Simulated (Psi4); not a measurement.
## Run report: C$_{5}$H$_{6}$, energy and gradient calculation

System: C$_{5}$H$_{6}$, SMILES C1=CCC=C1.
Method: PBE/6-31G*, RKS (Psi4 1.11).

The geometry comes from this level: PBE0-D4/def2-TZVP.

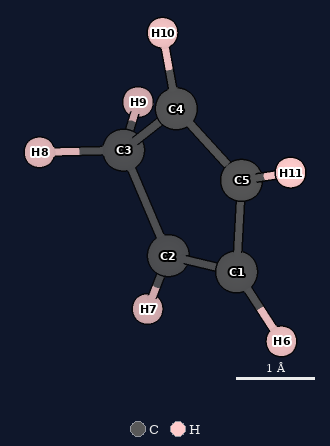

The input geometry (ball-and-stick view, seen at a tilt; atoms are numbered from 1 in the order of the input).

Input (input.inp)
```
memory 1600 MB

molecule geom {
  0 1
  C     -1.190900     0.435600    -0.253200
  C     -0.728000     0.015400     0.934400
  C      0.696000    -0.404800     0.781800
  C      0.975900    -0.162000    -0.664000
  C     -0.129400     0.325400    -1.248800
  H     -2.189500     0.800700    -0.455900
  H     -1.275300    -0.023600     1.866100
  H      0.845500    -1.456900     1.058000
  H      1.366100     0.173100     1.432000
  H      1.927600    -0.357200    -1.138600
  H     -0.232600     0.597500    -2.291400
  units angstrom
  symmetry c1
}

set {
  basis         6-31G*
  scf_type      df
  diis_max_vecs 4
}

energy_value = gradient('pbe')
```

Run on 1 thread of Intel Xeon @ 2.50GHz (Skylake/Cascade Lake), 16 GiB of memory available, shared host.

Launched with:
```bash
psi4 -i input.inp -o input.out -n 1
```

Log
```
Psi4 1.11 release

gradient() will perform analytic gradient computation.

   => Loading Basis Set <=

    Name: 6-31G*
    Role: ORBITAL
    Keyword: BASIS

         ---------------------------------------------------------
                                   SCF
                              RKS Reference
                        1 Threads,   1525 MiB Core
         ---------------------------------------------------------

  ==> Geometry <==

    Molecular point group: c1
    Full point group: C1

    Geometry (in Angstrom), charge = 0, multiplicity = 1:

       Center              X                  Y                   Z               Mass
    ------------   -----------------  -----------------  -----------------  -----------------
         C           -1.129253809088     0.401583055920    -0.178651203191    12.000000000000
         C           -0.666353809088    -0.018616944080     1.008948796809    12.000000000000
         C            0.757646190912    -0.438816944080     0.856348796809    12.000000000000
         C            1.037546190912    -0.196016944080    -0.589451203191    12.000000000000
         C           -0.067753809088     0.291383055920    -1.174251203191    12.000000000000
         H           -2.127853809088     0.766683055920    -0.381351203191     1.007825032230
         H           -1.213653809088    -0.057616944080     1.940648796809     1.007825032230
         H            0.907146190912    -1.490916944080     1.132548796809     1.007825032230
         H            1.427746190912     0.139083055920     1.506548796809     1.007825032230
         H            1.989246190912    -0.391216944080    -1.064051203191     1.007825032230
         H           -0.170953809088     0.563483055920    -2.216851203191     1.007825032230

  Running in c1 symmetry.

  Rotational constants: A =      0.28529  B =      0.27778  C =      0.14447 [cm^-1]
  Rotational constants: A =   8552.69297  B =   8327.53413  C =   4331.10422 [MHz]
  Nuclear repulsion =  157.413912324004343

  Charge       = 0
  Multiplicity = 1
  Electrons    = 36
  Nalpha       = 18
  Nbeta        = 18

  ==> Algorithm <==

  SCF Algorithm Type is DF.
  DIIS enabled.
  MOM disabled.
  Fractional occupation disabled.
  Guess Type is SAD.
  Energy threshold   = 1.00e-08
  Density threshold  = 1.00e-08
  Integral threshold = 1.00e-12

  ==> Primary Basis <==

  Basis Set: 6-31G*
    Blend: 6-31G*
    Number of shells: 42
    Number of basis functions: 87
    Number of Cartesian functions: 87
    Spherical Harmonics?: false
    Max angular momentum: 2

  ==> DFT Potential <==

   => LibXC <=

    Version 7.1.2

   => Composite Functional: PBE <=

    PBE GGA Exchange-Correlation Functional

    Deriv               =              1
    GGA                 =           TRUE
    Meta                =          FALSE

    Exchange Hybrid     =          FALSE
    MP2 Hybrid          =          FALSE

   => Exchange Functionals <=

    1.0000     XC_GGA_X_PBE

   => Correlation Functionals <=

    1.0000     XC_GGA_C_PBE

   => LibXC Density Thresholds  <==

    XC_GGA_C_PBE:  1.00E-12
    XC_GGA_X_PBE:  1.00E-15

   => Molecular Quadrature <=

    Radial Scheme          =       TREUTLER
    Pruning Scheme         =           NONE
    Nuclear Scheme         =       TREUTLER

    Blocking Scheme        =         OCTREE
    BS radius alpha        =              1
    Pruning alpha          =              1
    Radial Points          =             75
    Spherical Points       =            302
    Total Points           =         232761
    Total Blocks           =           1757
    Max Points             =            256
    Max Functions          =             87
    Weights Tolerance      =       1.00E-15

   => Loading Basis Set <=

    Name: (6-31G* AUX)
    Role: JKFIT
    Keyword: DF_BASIS_SCF

  ==> Integral Setup <==

  DFHelper Memory: AOs need 0.035 GiB; user supplied 0.591 GiB.
  SCF_SUBTYPE=INCORE selected. In-core MEM_DF algorithm will be used.
  Using in-core AOs.

  ==> MemDFJK: Density-Fitted J/K Matrices <==

    J tasked:                   Yes
    K tasked:                    No
    wK tasked:                   No
    Memory [MiB]:               605
    Algorithm:                 Core
    Schwarz Cutoff:           1E-12
    Mask sparsity (%):       0.1321
    Fitting Condition:        1E-10

   => Auxiliary Basis Set <=

  Basis Set: (6-31G* AUX)
    Blend: CC-PVDZ-JKFIT
    Number of shells: 174
    Number of basis functions: 555
    Number of Cartesian functions: 555
    Spherical Harmonics?: false
    Max angular momentum: 3

  Cached 100.0% of DFT collocation blocks in 0.526 [GiB].

  Minimum eigenvalue in the overlap matrix is 1.5948912837E-03.
  Reciprocal condition number of the overlap matrix is 2.0420845741E-04.
    Using symmetric orthogonalization.

  ==> Pre-Iterations <==

  SCF Guess: Superposition of Atomic Densities via on-the-fly atomic UHF (no occupation information).

   -------------------------
    Irrep   Nso     Nmo
   -------------------------
     A         87      87
   -------------------------
    Total      87      87
   -------------------------

  ==> Iterations <==

                           Total Energy        Delta E     RMS |[F,P]|

   @DF-RKS iter SAD:  -193.51320039245380   -1.93513e+02   0.00000e+00
   @DF-RKS iter   1:  -193.38676807142463    1.26432e-01   1.02174e-02 ADIIS/DIIS
   @DF-RKS iter   2:  -192.86646687136539    5.20301e-01   1.52282e-02 ADIIS/DIIS
   @DF-RKS iter   3:  -193.83125410967244   -9.64787e-01   9.69992e-04 ADIIS/DIIS
   @DF-RKS iter   4:  -193.82994952154212    1.30459e-03   1.08017e-03 ADIIS/DIIS
   @DF-RKS iter   5:  -193.83429357024193   -4.34405e-03   3.72488e-04 ADIIS/DIIS
   @DF-RKS iter   6:  -193.83485682438115   -5.63254e-04   4.02364e-05 DIIS
   @DF-RKS iter   7:  -193.83486046210388   -3.63772e-06   2.54551e-05 DIIS
   @DF-RKS iter   8:  -193.83486272897966   -2.26688e-06   8.00810e-06 DIIS
   @DF-RKS iter   9:  -193.83486296246980   -2.33490e-07   2.06868e-06 DIIS
   @DF-RKS iter  10:  -193.83486294436784    1.81020e-08   2.93953e-06 DIIS
   @DF-RKS iter  11:  -193.83486297992133   -3.55535e-08   4.84988e-07 DIIS
   @DF-RKS iter  12:  -193.83486298068809   -7.66761e-10   1.71039e-07 DIIS
   @DF-RKS iter  13:  -193.83486298070616   -1.80762e-11   1.50748e-07 DIIS
   @DF-RKS iter  14:  -193.83486298079001   -8.38440e-11   4.65415e-08 DIIS
   @DF-RKS iter  15:  -193.83486298079217   -2.16005e-12   3.89552e-08 DIIS
   @DF-RKS iter  16:  -193.83486298079865   -6.48015e-12   8.65107e-09 DIIS
  Energy and wave function converged.

  ==> Post-Iterations <==

   Electrons on quadrature grid:
      Ntotal   =   35.9999498223 ; deviation = -5.018e-05

    Orbital Energies [Eh]
    ---------------------

    Doubly Occupied:

       1A     -9.898233     2A     -9.887528     3A     -9.887347
       4A     -9.886569     5A     -9.886538     6A     -0.774678
       7A     -0.630162     8A     -0.627471     9A     -0.487088
      10A     -0.467468    11A     -0.456408    12A     -0.385420
      13A     -0.341078    14A     -0.320875    15A     -0.309052
      16A     -0.307814    17A     -0.258881    18A     -0.181930

    Virtual:

      19A     -0.036859    20A      0.057128    21A      0.089055
      22A      0.121464    23A      0.145121    24A      0.150711
      25A      0.151610    26A      0.152785    27A      0.176605
      28A      0.210907    29A      0.310737    30A      0.325123
      31A      0.409515    32A      0.511481    33A      0.516673
      34A      0.545342    35A      0.546457    36A      0.563221
      37A      0.572685    38A      0.581955    39A      0.612304
      40A      0.625093    41A      0.646172    42A      0.696584
      43A      0.699414    44A      0.766780    45A      0.807384
      46A      0.809139    47A      0.813797    48A      0.839081
      49A      0.874838    50A      0.884478    51A      0.892680
      52A      1.001294    53A      1.105395    54A      1.126321
      55A      1.229101    56A      1.319338    57A      1.334482
      58A      1.396607    59A      1.410457    60A      1.430520
      61A      1.475281    62A      1.621243    63A      1.778095
      64A      1.815054    65A      1.873342    66A      1.924528
      67A      1.963569    68A      1.979602    69A      2.031693
      70A      2.101582    71A      2.180848    72A      2.207266
      73A      2.228773    74A      2.315448    75A      2.421001
      76A      2.433692    77A      2.519521    78A      2.564455
      79A      2.633554    80A      2.740906    81A      2.874639
      82A      2.925989    83A      4.020106    84A      4.077638
      85A      4.100620    86A      4.383498    87A      4.407416

    Final Occupation by Irrep:
              A
    DOCC [    18 ]
    NA   [    18 ]
    NB   [    18 ]

  @DF-RKS Final Energy:  -193.83486298079865

   => Energetics <=

    Nuclear Repulsion Energy =            157.4139123240043432
    One-Electron Energy =                -571.7072671615662784
    Two-Electron Energy =                 249.5376707315488147
    DFT Exchange-Correlation Energy =     -29.0791788747855158
    Empirical Dispersion Energy =           0.0000000000000000
    VV10 Nonlocal Energy =                  0.0000000000000000
    Total Energy =                       -193.8348629807986470

Computation Completed

Properties will be evaluated at   0.000000,   0.000000,   0.000000 [a0]

Properties computed using the SCF density matrix

 Multipole Moments:

 ------------------------------------------------------------------------------------
     Multipole            Electronic (a.u.)      Nuclear  (a.u.)        Total (a.u.)
 ------------------------------------------------------------------------------------

 L = 1.  Multiply by 2.5417464519 to convert [e a0] to [Debye]
 Dipole X            :         -0.6343864            0.7609226            0.1265361
 Dipole Y            :          0.3675503           -0.4410810           -0.0735306
 Dipole Z            :         -0.7170463            0.8601215            0.1430752
 Magnitude           :                                                    0.2046672

 ------------------------------------------------------------------------------------

	total time  =         15 seconds =       0.25 minutes

         ------------------------------------------------------------
                                   SCF GRAD
         ------------------------------------------------------------

  ==> Geometry <==

    Molecular point group: c1
    Full point group: C1

    Geometry (in Angstrom), charge = 0, multiplicity = 1:

       Center              X                  Y                   Z               Mass
    ------------   -----------------  -----------------  -----------------  -----------------
         C           -1.129253809088     0.401583055920    -0.178651203191    12.000000000000
         C           -0.666353809088    -0.018616944080     1.008948796809    12.000000000000
         C            0.757646190912    -0.438816944080     0.856348796809    12.000000000000
         C            1.037546190912    -0.196016944080    -0.589451203191    12.000000000000
         C           -0.067753809088     0.291383055920    -1.174251203191    12.000000000000
         H           -2.127853809088     0.766683055920    -0.381351203191     1.007825032230
         H           -1.213653809088    -0.057616944080     1.940648796809     1.007825032230
         H            0.907146190912    -1.490916944080     1.132548796809     1.007825032230
         H            1.427746190912     0.139083055920     1.506548796809     1.007825032230
         H            1.989246190912    -0.391216944080    -1.064051203191     1.007825032230
         H           -0.170953809088     0.563483055920    -2.216851203191     1.007825032230

  Nuclear repulsion =  157.413912324004343

  ==> Basis Set <==

  Basis Set: 6-31G*
    Blend: 6-31G*
    Number of shells: 42
    Number of basis functions: 87
    Number of Cartesian functions: 87
    Spherical Harmonics?: false
    Max angular momentum: 2

  ==> DFJKGrad: Density-Fitted SCF Gradients <==

    Gradient:                    1
    J tasked:                  Yes
    K tasked:                   No
    wK tasked:                  No
    Integrals threads:           1
    Memory [MiB]:             1144
    Schwarz Cutoff:          1E-12
    Fitting Condition:       1E-10

   => Auxiliary Basis Set <=

  Basis Set: (6-31G* AUX)
    Blend: CC-PVDZ-JKFIT
    Number of shells: 174
    Number of basis functions: 555
    Number of Cartesian functions: 555
    Spherical Harmonics?: false
    Max angular momentum: 3

  ==> DFT Potential <==

   => LibXC <=

    Version 7.1.2

   => Composite Functional: PBE <=

    PBE GGA Exchange-Correlation Functional

    Deriv               =              1
    GGA                 =           TRUE
    Meta                =          FALSE

    Exchange Hybrid     =          FALSE
    MP2 Hybrid          =          FALSE

   => Exchange Functionals <=

    1.0000     XC_GGA_X_PBE

   => Correlation Functionals <=

    1.0000     XC_GGA_C_PBE

   => LibXC Density Thresholds  <==

    XC_GGA_C_PBE:  1.00E-12
    XC_GGA_X_PBE:  1.00E-15

   => Molecular Quadrature <=

    Radial Scheme          =       TREUTLER
    Pruning Scheme         =           NONE
    Nuclear Scheme         =       TREUTLER

    Blocking Scheme        =         OCTREE
    BS radius alpha        =              1
    Pruning alpha          =              1
    Radial Points          =             75
    Spherical Points       =            302
    Total Points           =         232761
    Total Blocks           =           1757
    Max Points             =            256
    Max Functions          =             87
    Weights Tolerance      =       1.00E-15

  -Total Gradient:
     Atom            X                  Y                   Z
    ------   -----------------  -----------------  -----------------
       1        0.005383145511    -0.004097927807     0.010240999457
       2       -0.001280961362     0.003276975635    -0.012200550162
       3       -0.000701704637     0.000258590981    -0.000779172886
       4       -0.011664343811     0.004330344293    -0.002469397388
       5        0.009422882881    -0.004460961672     0.006530031234
       6        0.007094064544    -0.002711993191     0.001861382360
       7        0.003617198564     0.000413559144    -0.006803418879
       8       -0.001455467585     0.006731092403    -0.002298879971
       9       -0.004618618394    -0.003163599596    -0.004567457878
      10       -0.006929374183     0.001501379363     0.003078078034
      11        0.001137165188    -0.002079764975     0.007413060950

	total time  =          3 seconds =       0.05 minutes

    Psi4 run time: 0:00:18.21
```

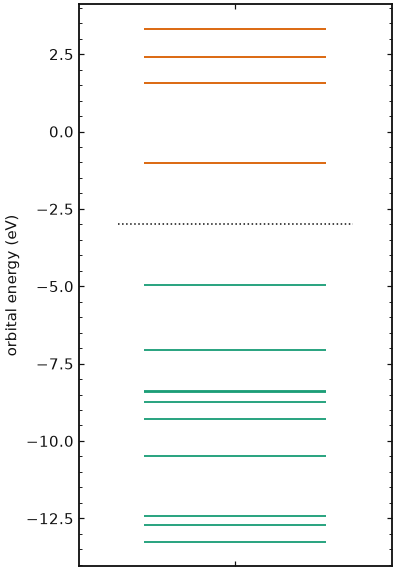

Orbital energies near the frontier; the dotted line parts filled from empty levels, and levels within 0.02 eV of each other stand side by side. Highest filled −4.95 eV, lowest empty −1.00 eV, 3.95 eV apart.

Results in brief

```tsv
quantity	value
outcome	converged
total energy	−193.834863 hartree
basis functions	87
largest force	0.653 eV/Å
HOMO	−4.95 eV
LUMO	−1.00 eV
dipole moment	0.52 D
wall time	21 s
peak memory	0.78 GiB
```
